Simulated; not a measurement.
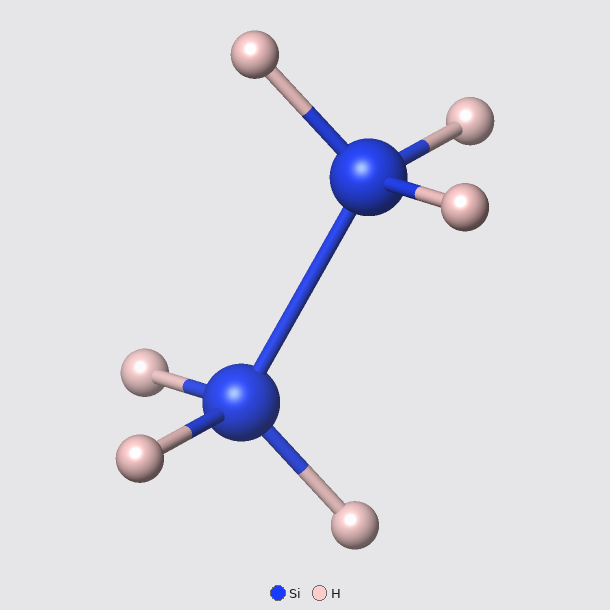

A ball-and-stick model of a molecule.

The computed structure is the end point of a PBE0-D4/def2-TZVP optimisation.

Identify the structure.

The molecule is Si₂H₆. The point group is D3d. Coordination: 2 Si tetrahedral.

Cost: a run of the PBE0-D4/def2-TZVP relaxation behind this (8 atoms in its input) took 2.6 s on 4 threads of Arm Neoverse V2. The host was shared with other jobs. The program was a development build.
